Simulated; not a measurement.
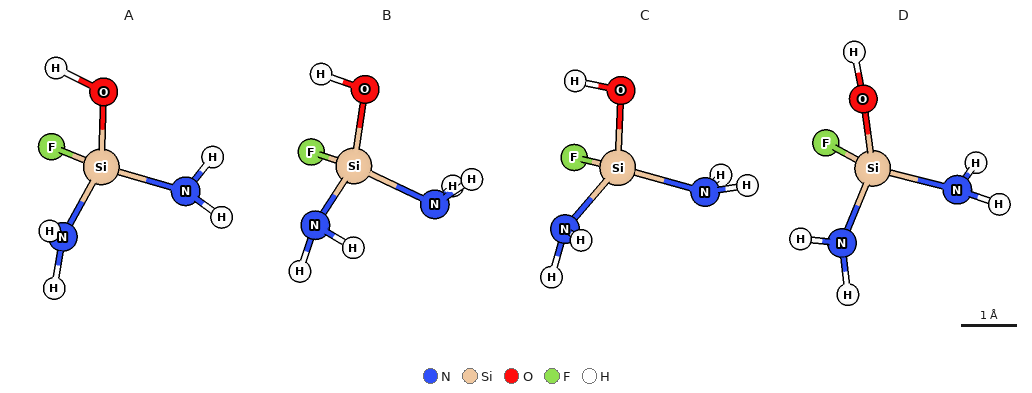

4 geometries from one relaxation of SiN2H5OF (coarse preliminary run), in shuffled order. Style: ball-and-stick. Shown at a tilt.

The start comes from a force field.

The calculation used RKS PBE-D4/def2-SVP. Set-up: force threshold 0.03 eV/Å; at most 200 steps.

Order the frames from highest to lowest energy.

Answer. B, C, A, D. They are steps 0, 6, 14, 23, at +1.411 eV, +0.111 eV, +0.066 eV relative to the last. The largest move after the best rigid fit is that of an H atom, 1.27 Å. Largest moves by element: H 1.27 Å, O 0.48 Å, N 0.38 Å, F 0.26 Å, Si 0.18 Å. Near-neighbour distances that change, for instance: N–Si 1.608 → 1.706 Å, N–Si 1.655 → 1.721 Å, F–Si 1.588 → 1.648 Å, H–O 0.913 → 0.972 Å. Among the angles between lasting bonds that change: Si–N–H 106.3° → 120.0°, Si–N–H 107.6° → 121.0°, Si–N–H 106.7° → 119.9°. Among other motions, groups turn about O–Si by about 100°. After 20 accepted moves (23 points after the start) the energy has fallen by 1.411 eV. Largest force component: 5.4 eV/Å at the start, 0.023 eV/Å at the end. The line search rejected the trial steps at points 7, 16, 22 of the run, counted from 0.

Cost: a run of the calculation behind this (10 atoms in its input) took 25 s on 4 threads of Arm Neoverse V1. Command: `dft run in.yaml --threads 4 --pin off --events-out ev --progress --plain --max-ram 10444MiB`. The host was shared, and the program was a development build.
